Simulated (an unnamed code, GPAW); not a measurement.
## Screening of a field by a 8-layer slab of Ag(111)

How does a 8-layer slab of Ag(111) screen a perpendicular field?

Main program and level: GPAW 26.7.0 and the unnamed code; unnamed-code plane waves; slab in vacuum with a dipole correction, relaxation; PAW set soft_1, in the first sound run; inputs show where later runs differ.

## Step 1: The starting structure

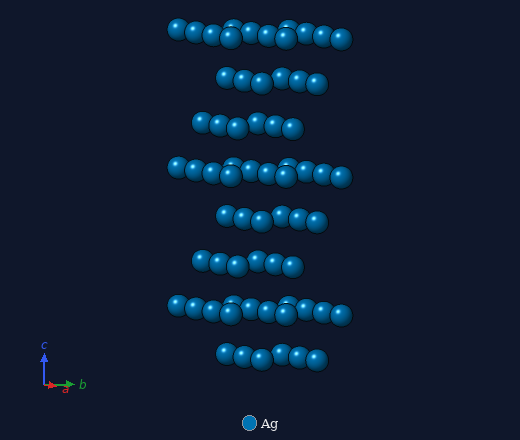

The starting structure, seen from the side, with the c axis up (silver blue). 3×2×1 cells are drawn. Some periodic images of atoms are drawn too.

The cell holds 8 atoms: 8 Ag. Cell: a = 2.892 Å, b = 2.892 Å, c = 34.530 Å, α = 90.0°, β = 90.0°, γ = 60.0°. Vacuum lies along c.

## Step 2: Relaxing the atoms

The atoms are relaxed first, since the surface dipole, and with it the work function, follows the positions of the outer layers. The lowest 4 atoms are held at bulk positions and keep their forces.

File input.yaml:

```yaml
crystal:
  lattice:
    - [2.8920667351, 0.0, 0.0]
    - [1.4460333675, 2.504603262, 0.0]
    - [0.0, 0.0, 34.5295382069]
  atoms:
    - { symbol: Ag, position: [0.6666666667, 0.6666666667, 0.260646405] }
    - { symbol: Ag, position: [0.0, 0.0, 0.3290331464] }
    - { symbol: Ag, position: [0.3333333333, 0.3333333333, 0.3974198879] }
    - { symbol: Ag, position: [0.6666666667, 0.6666666667, 0.4658066293] }
    - { symbol: Ag, position: [0.0, 0.0, 0.5341933707] }
    - { symbol: Ag, position: [0.3333333333, 0.3333333333, 0.6025801121] }
    - { symbol: Ag, position: [0.6666666667, 0.6666666667, 0.6709668536] }
    - { symbol: Ag, position: [0.0, 0.0, 0.739353595] }
kpoints:
  mp_grid: { grid: [12, 12, 1] }
hamiltonian:
  xc: pbe
  pseudopotentials: { kind: paw, paw: { folder: soft_1 } }
scf:
  occupations: { method: fermi_dirac, width: 0.1 }
efield:
  axis: 3
  dipole_correction: true
  ramp_width: 0.05
relax:
  f_tol: 0.02
  max_steps: 60
  constraints: [{ sites: [0, 1, 2, 3] }]
output:
  write_potential: true
  write_density: true
  volumetric_format: npy
```

Command:

```sh
$ dft run input.yaml --threads 4 --pin off --max-ram 8192MiB --backend cpu --events-out ev --progress --plain --runs-dir out
```

Numbers of over 12 decimals in the logs are rounded to 6 here.

Output:

```text
Engine: dft, x86_64-unknown-linux-gnu
Pseudopotentials: kind: paw
Pseudopotential: Ag, paw, valence charge 19, recommended cutoff 420 eV (normal), soft_1/Ag.paw
Functional definition: PBE
  parameter kappa = 0.804
  parameter beta = 0.066725
  exchange = pbe_x(kappa = kappa, mu = beta*pi^2/3)
  correlation = pbe_c(beta = beta)
Crystal: 8 atoms, lattice volume = 250.114 Å³
Basis set: ecut = 420 eV, 4879 PW (Γ), exchange–correlation on 40×40×480 points (8 copies of the dense FFT grid, shifted against one another)
Bands: 92, of which v1, the nominal top of the filled ones, is band 76 counted from 1 (75 counted from 0)
Symmetry: 6 space group operations
k-points: 19 of 144 (time reversal used)
Non-local potential: Ag, projectors of the file, l = 0: 3, l = 1: 2, l = 2: 2, l = 3: 1
PAW form: soft (Blöchl's): semilocal exchange-correlation on the pseudo side does not see the compensation charge
PAW one-centre angular grid: Ag, 590 points (default); XC on 64 Gauss nodes
Initial density: superposition of atomic densities (neutral atoms: chi_scale 0, normalization atom)
Initial wavefunctions: pseudopotential atomic-orbital guess
Functional: x = pbe(κ = 0.804, μ = 0.219515), c = pbe(β = 0.066725)
SCF iter   1: F=—  HF=-60725.979434 eV  |F-HF|=—  |Δ(HF+E_count)|=         —  Δρ=4.95e-2  dr2=6.88e0  ethr=3.10e-3  p=0.000 e·Å  D=7.88e-14 V/Å  ΔV_dip=-0.00 eV  dr2_dipole=7.71e-7  V_vac-E_F(+/−)=4.61/4.61 eV  ⟨swp⟩=6.6  Hψ=6687  notcnv=0  defer=44
efield: sawtooth ramp at fractional position 0.9750 (placed from the atoms, in the widest stretch of the axis that holds none; the zero of the levels goes with the place), width 0.0500; the density the first Hamiltonian is built on has a dipole p = 0.000 e·Å; the dipole correction subtracts the counter field D = 7.88e-14 V/Å, which shifts the + side's vacuum level by -0.00 eV against the − side's; the planar-averaged density in the ramp window peaks in size at 1.2e-6 e/Å³
preconditioner: auto → LDOS  [metal: Δε(μ)=0.024 eV  Ē_g=9.647 eV  σ=0.100 eV  W_gap=0.06  n_scr=32 (ndim 8)  ℏωp=22.0 eV  f_vac=0.433  D(μ)=3.25/eV (n_scr^D=16)  β→1.0]
SCF iter   2: F=—  HF=-60726.700088 eV  |F-HF|=—  |Δ(HF+E_count)|=   7.21e-1  Δρ=6.54e-2  dr2=8.59e0  ethr=3.10e-3  p=0.000 e·Å  D=2.77e-4 V/Å  ΔV_dip=-0.01 eV  dr2_dipole=2.18e-5  V_vac-E_F(+/−)=4.47/4.48 eV  ⟨swp⟩=2.6  Hψ=4045  notcnv=0  defer=110
SCF iter   3: F=—  HF=-60724.167248 eV  |F-HF|=—  |Δ(HF+E_count)|=    2.53e0  Δρ=6.29e-3  dr2=5.13e-2  ethr=3.10e-3  p=0.000 e·Å  D=8.94e-6 V/Å  ΔV_dip=-0.00 eV  dr2_dipole=1.62e-8  V_vac-E_F(+/−)=4.55/4.55 eV  ⟨swp⟩=2.2  Hψ=3310  notcnv=0  defer=107
SCF iter   4: F=—  HF=-60724.180404 eV  |F-HF|=—  |Δ(HF+E_count)|=   1.32e-2  Δρ=1.02e-3  dr2=2.46e-3  ethr=3.38e-5  p=-0.000 e·Å  D=-2.89e-7 V/Å  ΔV_dip=0.00 eV  dr2_dipole=3.56e-6  V_vac-E_F(+/−)=4.48/4.48 eV  ⟨swp⟩=2.0  Hψ=3495  notcnv=0  defer=107
SCF iter   5: F=—  HF=-60724.181713 eV  |F-HF|=—  |Δ(HF+E_count)|=   1.31e-3  Δρ=7.62e-4  dr2=1.45e-3  ethr=1.62e-6  p=-0.000 e·Å  D=-8.04e-6 V/Å  ΔV_dip=0.00 eV  dr2_dipole=1.38e-6  V_vac-E_F(+/−)=4.46/4.46 eV  ⟨swp⟩=2.7  Hψ=3513  notcnv=0  defer=107
SCF iter   6: F=—  HF=-60724.181433 eV  |F-HF|=—  |Δ(HF+E_count)|=   2.80e-4  Δρ=9.49e-5  dr2=3.45e-5  ethr=9.55e-7  p=-0.000 e·Å  D=-7.38e-6 V/Å  ΔV_dip=0.00 eV  dr2_dipole=2.89e-7  V_vac-E_F(+/−)=4.45/4.45 eV  ⟨swp⟩=2.3  Hψ=2950  notcnv=0  defer=107
SCF iter   7: F=-60724.181436 eV  HF=-60724.181439 eV  |F-HF|=2.88e-6  |Δ(HF+E_count)|=   5.33e-6  Δρ=3.78e-5  dr2=6.06e-6  ethr=6.58e-9  p=0.000 e·Å  D=4.82e-6 V/Å  ΔV_dip=-0.00 eV  dr2_dipole=5.10e-8  V_vac-E_F(+/−)=4.44/4.44 eV  ⟨swp⟩=11.6  Hψ=15908  notcnv=0
SCF 1 converged in 7 iterations: F = -60724.181436 eV  dr2 = 6.06e-6
  greatest PAW one-centre occupation: 1.001 electrons in one spin orbital (limit 2), on the Ag atom at site 3 (counted from 0), in its partial waves of l = 0
relax step   1: F+E_penalty+E_count = -60724.18143567 eV  Δ(F+E_penalty+E_count) = +0.000e0 eV  max|allowed force component| = 1.618e-1 eV/Å  Δτ_max = 0.0000 Å  (7 SCF iters, dr2 threshold 1.00e-5 eV, accepted)
Initial density: handed on by an earlier stage of this run
Initial wavefunctions: those handed on with the density
iter 1 solved again at ethr=4.32e-5 eV; its pass at ethr=3.10e-3 eV (dr2=6.57e-2 eV) is discarded
SCF iter   1: F=—  HF=-60724.214610 eV  |F-HF|=—  |Δ(HF+E_count)|=         —  Δρ=4.40e-3  dr2=4.95e-2  ethr=4.32e-5  p=-0.000 e·Å  D=-5.69e-7 V/Å  ΔV_dip=0.00 eV  dr2_dipole=1.64e-4  V_vac-E_F(+/−)=4.45/4.45 eV  ⟨swp⟩=2.0  Hψ=6650  notcnv=0  defer=107
efield: sawtooth ramp at fractional position 0.9750 (handed on by an earlier solve), width 0.0500; the density the first Hamiltonian is built on has a dipole p = -0.000 e·Å; the dipole correction subtracts the counter field D = -5.69e-7 V/Å, which shifts the + side's vacuum level by +0.00 eV against the − side's; the planar-averaged density in the ramp window peaks in size at 8.2e-6 e/Å³
preconditioner: auto → LDOS  [metal: Δε(μ)=0.026 eV  Ē_g=9.962 eV  σ=0.100 eV  W_gap=0.06  n_scr=32 (ndim 8)  ℏωp=22.0 eV  f_vac=0.428  D(μ)=3.16/eV (n_scr^D=16)  β→1.0]
SCF iter   2: F=—  HF=-60724.209524 eV  |F-HF|=—  |Δ(HF+E_count)|=   5.09e-3  Δρ=3.43e-3  dr2=6.82e-2  ethr=3.26e-5  p=0.001 e·Å  D=1.05e-3 V/Å  ΔV_dip=-0.04 eV  dr2_dipole=1.50e-2  V_vac-E_F(+/−)=4.41/4.45 eV  ⟨swp⟩=2.1  Hψ=3090  notcnv=0  defer=107
SCF iter   3: F=—  HF=-60724.197478 eV  |F-HF|=—  |Δ(HF+E_count)|=   1.20e-2  Δρ=5.06e-4  dr2=4.57e-3  ethr=3.26e-5  p=-0.001 e·Å  D=-3.67e-4 V/Å  ΔV_dip=0.01 eV  dr2_dipole=1.83e-3  V_vac-E_F(+/−)=4.46/4.45 eV  ⟨swp⟩=2.1  Hψ=2656  notcnv=0  defer=107
SCF iter   4: F=—  HF=-60724.197699 eV  |F-HF|=—  |Δ(HF+E_count)|=   2.21e-4  Δρ=7.07e-4  dr2=1.44e-3  ethr=3.00e-6  p=-0.001 e·Å  D=-6.78e-4 V/Å  ΔV_dip=0.02 eV  dr2_dipole=9.59e-5  V_vac-E_F(+/−)=4.47/4.45 eV  ⟨swp⟩=2.0  Hψ=2635  notcnv=0  defer=107
SCF iter   5: F=—  HF=-60724.197421 eV  |F-HF|=—  |Δ(HF+E_count)|=   2.78e-4  Δρ=1.04e-4  dr2=5.00e-5  ethr=9.46e-7  p=-0.001 e·Å  D=-1.04e-3 V/Å  ΔV_dip=0.04 eV  dr2_dipole=1.88e-5  V_vac-E_F(+/−)=4.48/4.45 eV  ⟨swp⟩=2.0  Hψ=3083  notcnv=0  defer=107
SCF iter   6: F=-60724.197417 eV  HF=-60724.197418 eV  |F-HF|=1.56e-6  |Δ(HF+E_count)|=   3.08e-6  Δρ=2.13e-5  dr2=1.61e-6  ethr=1.08e-9  p=-0.002 e·Å  D=-1.09e-3 V/Å  ΔV_dip=0.04 eV  dr2_dipole=7.10e-7  V_vac-E_F(+/−)=4.48/4.45 eV  ⟨swp⟩=10.0  Hψ=14424  notcnv=0
SCF 2 converged in 6 iterations: F = -60724.197417 eV  dr2 = 1.61e-6
  greatest PAW one-centre occupation: 1.001 electrons in one spin orbital (limit 2), on the Ag atom at site 2 (counted from 0), in its partial waves of l = 0
relax step   2: F+E_penalty+E_count = -60724.19741664 eV  Δ(F+E_penalty+E_count) = -1.598e-2 eV  max|allowed force component| = 3.163e-2 eV/Å  Δτ_max = 0.1906 Å  (6 SCF iters, dr2 threshold 1.64e-6 eV, accepted)
SCF iter   1: F=—  HF=-60724.198546 eV  |F-HF|=—  |Δ(HF+E_count)|=         —  Δρ=8.79e-4  dr2=2.40e-3  ethr=1.17e-5  p=-0.002 e·Å  D=-1.09e-3 V/Å  ΔV_dip=0.04 eV  dr2_dipole=3.51e-4  V_vac-E_F(+/−)=4.48/4.45 eV  ⟨swp⟩=4.0  Hψ=3618  notcnv=0  defer=108
efield: sawtooth ramp at fractional position 0.9750 (handed on by an earlier solve), width 0.0500; the density the first Hamiltonian is built on has a dipole p = -0.002 e·Å; the dipole correction subtracts the counter field D = -1.09e-3 V/Å, which shifts the + side's vacuum level by +0.04 eV against the − side's; the planar-averaged density in the ramp window peaks in size at 7.8e-6 e/Å³
preconditioner: auto → LDOS  [metal: Δε(μ)=0.030 eV  Ē_g=9.965 eV  σ=0.100 eV  W_gap=0.08  n_scr=32 (ndim 8)  ℏωp=22.0 eV  f_vac=0.427  D(μ)=3.16/eV (n_scr^D=16)  β→1.0]
SCF iter   2: F=—  HF=-60724.198265 eV  |F-HF|=—  |Δ(HF+E_count)|=   2.81e-4  Δρ=7.12e-4  dr2=2.98e-3  ethr=1.58e-6  p=-0.001 e·Å  D=-7.76e-4 V/Å  ΔV_dip=0.03 eV  dr2_dipole=1.05e-3  V_vac-E_F(+/−)=4.47/4.45 eV  ⟨swp⟩=2.4  Hψ=3400  notcnv=0  defer=108
SCF iter   3: F=—  HF=-60724.197779 eV  |F-HF|=—  |Δ(HF+E_count)|=   4.86e-4  Δρ=9.02e-5  dr2=1.92e-4  ethr=1.58e-6  p=-0.001 e·Å  D=-1.01e-3 V/Å  ΔV_dip=0.03 eV  dr2_dipole=1.23e-4  V_vac-E_F(+/−)=4.48/4.45 eV  ⟨swp⟩=2.0  Hψ=2446  notcnv=0  defer=108
SCF iter   4: F=—  HF=-60724.197772 eV  |F-HF|=—  |Δ(HF+E_count)|=   6.96e-6  Δρ=1.07e-4  dr2=5.82e-5  ethr=1.27e-7  p=-0.001 e·Å  D=-9.99e-4 V/Å  ΔV_dip=0.03 eV  dr2_dipole=2.27e-5  V_vac-E_F(+/−)=4.48/4.45 eV  ⟨swp⟩=2.0  Hψ=2516  notcnv=0  defer=108
SCF iter   5: F=—  HF=-60724.197888 eV  |F-HF|=—  |Δ(HF+E_count)|=   1.16e-4  Δρ=3.22e-5  dr2=3.09e-6  ethr=3.83e-8  p=-0.001 e·Å  D=-1.06e-3 V/Å  ΔV_dip=0.04 eV  dr2_dipole=3.83e-7  V_vac-E_F(+/−)=4.48/4.45 eV  ⟨swp⟩=2.1  Hψ=2543  notcnv=0  defer=108
SCF iter   6: F=—  HF=-60724.197888 eV  |F-HF|=—  |Δ(HF+E_count)|=   5.19e-7  Δρ=2.93e-6  dr2=1.01e-7  ethr=2.03e-9  p=-0.001 e·Å  D=-1.06e-3 V/Å  ΔV_dip=0.04 eV  dr2_dipole=9.85e-9  V_vac-E_F(+/−)=4.48/4.45 eV  ⟨swp⟩=2.4  Hψ=2738  notcnv=0  defer=108
SCF iter   7: F=-60724.197888 eV  HF=-60724.197888 eV  |F-HF|=1.35e-8  |Δ(HF+E_count)|=   2.84e-8  Δρ=1.77e-6  dr2=1.83e-8  ethr=6.58e-11  p=-0.001 e·Å  D=-1.06e-3 V/Å  ΔV_dip=0.04 eV  dr2_dipole=3.00e-9  V_vac-E_F(+/−)=4.48/4.45 eV  ⟨swp⟩=9.5  Hψ=11071  notcnv=0
SCF 3 converged in 7 iterations: F = -60724.197888 eV  dr2 = 1.83e-8
relax step   3: F+E_penalty+E_count = -60724.19788793 eV  Δ(F+E_penalty+E_count) = -4.713e-4 eV  max|allowed force component| = 3.126e-3 eV/Å  Δτ_max = 0.0302 Å  (7 SCF iters, accepted)
NSCF: frozen V_eff on 19 k-points
the band table was solved once a step of the walk had ended and its energy, with any forces and stress, was formed, with the checks that follow a solve (9304 applications of the Hamiltonian). They found nothing against the state; the energy, forces and stress were not computed again (output.eigenvalues in the input reference)
WARN: The output density's exchange-correlation potential varies sharply where the density is thin. Do not read a vacuum level from v_tot or v_xc, or from such a field of the output density. On a cell that repeats whose density bears no net charge and no dipole along the vacuum's axis use v_es (v_loc + v_h of the components); under efield.dipole_correction with no amplitude use v_es + v_field, which holds any externa [...]
SCF converged after 7 iterations
Free energy (F): -60724.197888 eV
Harris-Foulkes:  -60724.197888 eV  (|F-HF|=1.35e-8)
Internal energy: -60724.098164 eV  (E = F + TS)
E sigma→0 (E₀):  -60724.148026 eV
Entropy (-TS):   -0.099724 eV (-12.466 meV/atom)
Fermi energy:    7.390063 eV
Dipole field:    D = -0.001123 V/Å  (p = -0.001552 e·Å, saw-weighted, corrected)
Work function:   Φ+ = 4.4835 eV   Φ− = 4.4447 eV
Levels:          The Fermi level and band energies are counted from a zero that moves with the ramp; work functions are not
--- Per-component energies (eV) ---
  E_band       = -3372.867692
  E_kinetic    = 3741.649249
  E_local      = -351622.911927  (includes V_loc(G=0)·N_el)
  E_nonlocal   = 254.203619
  E_hartree    = 174933.066424
  E_xc         = -1271.275096
  E_vxc        = -1608.871344  (∫ρ·V_xc dr)
  E_paw        = -31644.314997  (= ΣΔE_a)
  E_vpaw       = -4003.115579  (= ΣTr[D̂ρ^β])
  E_aug_tail   = 0.003023  (compensation charges beyond the density's cutoff)
  E_efield     = 0.000001  (sawtooth field / dipole correction)
  E_vefield    = 0.011554  (∫n·V_field dr)
  E_ewald      = 144885.481540
  E_smearing   = -0.099724  (= −TS)
  E_closure    = -0.000000  (closes the sum)
  Σ components = -60724.197888   (vs F -60724.197888, Δ=0.00e0)
--- Forces (eV/Å), atoms counted from 1 ---
  atom   1  Ag    -0.00000000    -0.00000000    -0.16477089
  atom   2  Ag     0.00000000     0.00000000     0.03551127
  atom   3  Ag     0.00000000    -0.00000000    -0.02291454
  atom   4  Ag     0.00000000     0.00000000     0.15442602
  atom   5  Ag     0.00000000     0.00000000    -0.00116982
  atom   6  Ag    -0.00000000    -0.00000000    -0.00115076
  atom   7  Ag    -0.00000000    -0.00000000    -0.00304773
  atom   8  Ag     0.00000000     0.00000000     0.00312615
  max |Σ_I F_I| component: 9.71e-6 eV/Å
--- Band table (eV; the first three rows and the last of 19) ---
  k-point 0: bands = [... 72 lower, 4.1760, 4.3283, 4.3283, 4.4158, 4.4158, 4.4165, 5.6376, 7.0139, ... 12 higher]
  k-point 1: bands = [... 72 lower, 4.0952, 4.1790, 4.3340, 4.3574, 4.4237, 5.0229, 6.0853, 7.3559, ... 12 higher]
  k-point 2: bands = [... 72 lower, 4.1833, 4.2433, 4.3468, 4.4430, 4.8688, 5.7643, 6.8987, 8.1671, ... 12 higher]
  k-point 18: bands = [... 72 lower, 10.6663, 10.6728, 10.7067, 10.8876, 10.8946, 11.0307, 11.2567, 11.5188, ... 12 higher]
--- Relaxed structure (3 steps of the walk, 3 accepted, 0 SCFs on fresh bases) ---
  F+E_penalty+E_count = -60724.19788793 eV   max|allowed force component| = 3.126e-3 eV/Å
  atoms:
    - { symbol: Ag, position: [0.666667, 0.666667, 0.260646405] }
    - { symbol: Ag, position: [0.0, 0.0, 0.3290331464] }
    - { symbol: Ag, position: [0.333333, 0.333333, 0.3974198879] }
    - { symbol: Ag, position: [0.666667, 0.666667, 0.4658066293] }
    - { symbol: Ag, position: [0, 8.064962392369633e-19, 0.536019] }
    - { symbol: Ag, position: [0.333333, 0.333333, 0.605829] }
    - { symbol: Ag, position: [0.666667, 0.666667, 0.675407] }
    - { symbol: Ag, position: [0, 2.724684007912513e-18, 0.745520] }
```

Wall time 23 s (4 threads of AMD EPYC 7R13 (Zen 3), shared host); peak memory 0.92 GiB; 88 s of CPU time.

Step by step:

```
step  energy less that of the first step (eV)  largest force component (eV/Å)
   1                                   0.0000                          0.1618
   2                                  -0.0160                          0.0316
   3                                  -0.0165                          0.0031
```

The run keeps the 6 symmetry operations that it works with, so distortions that break them were not tested.

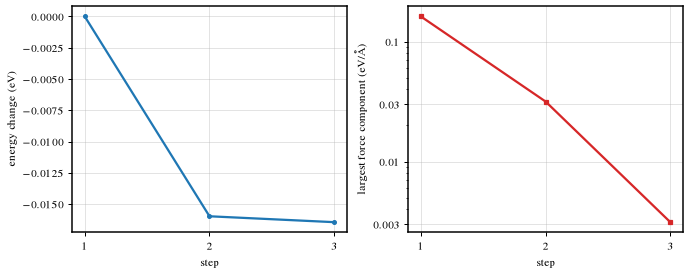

Energy and largest force along the relaxation.

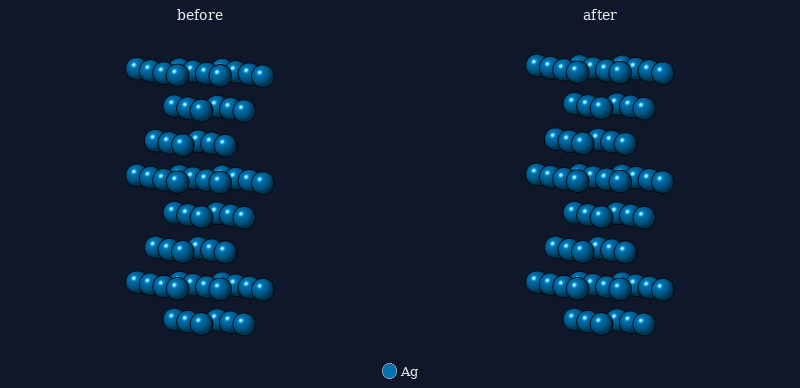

Before and after, at one scale.

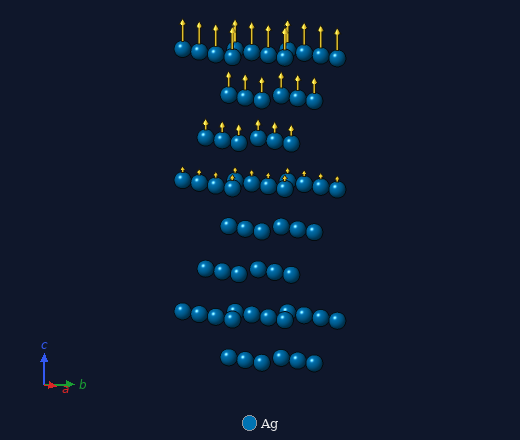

Displacements in the relaxation, exaggerated; the longest in the cell stands for 0.21 Å. 3×2×1 cells are drawn. Some periodic images of atoms are drawn too.

The atoms that moved most (Å):

```
atom     dx     dy     dz  length
 Ag8  0.000  0.000  0.213   0.213
 Ag7  0.000  0.000  0.153   0.153
 Ag6  0.000  0.000  0.112   0.112
 Ag5  0.000  0.000  0.063   0.063
```

Numbers from this step:

```yaml
free_energy: -60724.1979 eV
smearing_term_ts: 0.09972 eV
symmetry_operations: 6
upper_work_function: 4.483 eV
lower_work_function: 4.445 eV
dipole_along_the_normal: -0.001552 e·Å
dipole_field: -0.001123 V/Å
vacuum_level_above: 11.87 eV
vacuum_level_below: 11.83 eV
```

The electrostatic potential energy of an electron (with the applied field's), less the Fermi level, planar mean oscillates, so the rows of the table below give means over windows of 2.45 Å about each position, cut where the curve ends. Its maxima inside the range that stand out by 2 % of the span (Å: eV): 10.2: 0.702, 12.5: 0.779, 15.0: 0.732, 17.3: 1.09, 19.7: 1.08, 22.2: 1.00, 24.6: 0.997. Its minima: 8.9: -10.1, 11.4: -10.2, 13.7: -10.1, 16.1: -10.1, 18.6: -10.1, 20.9: -10.1, 23.3: -10.2, 25.8: -10.0.

Electrostatic potential energy of an electron (with the applied field's), less the Fermi level, planar mean against z; means over each step:

```
z (Å)  electrostatic potential energy of an electron (with the applied field's), less the Fermi level, planar mean (eV)
 1.23                                                                                                              4.45
 3.68                                                                                                              4.45
 6.12                                                                                                              4.34
 8.58                                                                                                             -4.54
11.03                                                                                                             -5.55
13.47                                                                                                             -5.43
15.93                                                                                                             -5.39
18.38                                                                                                             -5.31
20.83                                                                                                             -5.30
23.28                                                                                                             -5.36
25.73                                                                                                             -5.11
28.18                                                                                                              4.15
30.63                                                                                                              4.48
33.08                                                                                                              4.48
```

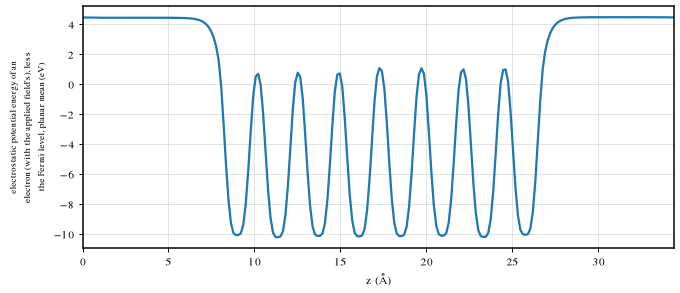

Electrostatic potential energy of an electron (with the applied field's), less the Fermi level, planar mean against z.

The valence density, planar mean oscillates, so the rows of the table below give means over windows of 2.45 Å about each position, cut where the curve ends. Its maxima inside the range that stand out by 2 % of the span (Å: e/Å³): 9.1: 2.62, 11.4: 2.66, 13.7: 2.64, 16.1: 2.66, 18.6: 2.64, 20.9: 2.63, 23.3: 2.66, 25.8: 2.66. Its minima: 10.2: 0.191, 12.5: 0.193, 15.0: 0.195, 17.3: 0.176, 19.7: 0.179, 22.2: 0.182, 24.5: 0.178.

The valence density, planar mean by z; means over each step:

```
z (Å)  valence density, planar mean (e/Å³)
 3.68                               8.4e-6
 6.12                              0.00377
 8.58                                 1.03
11.03                                 1.08
13.47                                 1.08
15.93                                 1.08
18.38                                 1.07
20.83                                 1.07
23.28                                 1.07
25.73                                 1.06
28.18                               0.0124
30.63                               2.5e-5
```

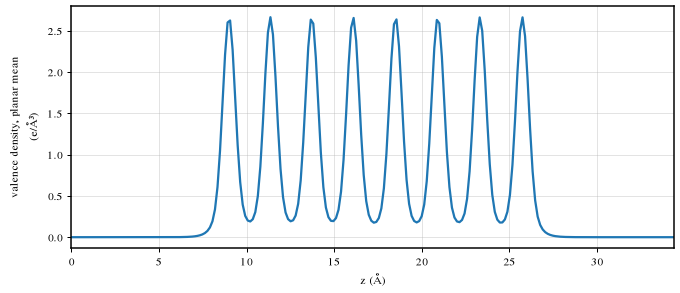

Valence density, planar mean, plotted against z.

The relaxation lowered the energy of the cell by 0.0165 eV.

(Continued in part 2 of 3.)

[Logs are printed without paths, hosts, clocks, repeated set-up lines and the standing remarks that a program may print on its own settings, such as how far it seeks lower states.]

[Hosts, paths, dates, database ids (printed as entryN), source tags and the programs' standing remarks are cut or masked in the printed files.]
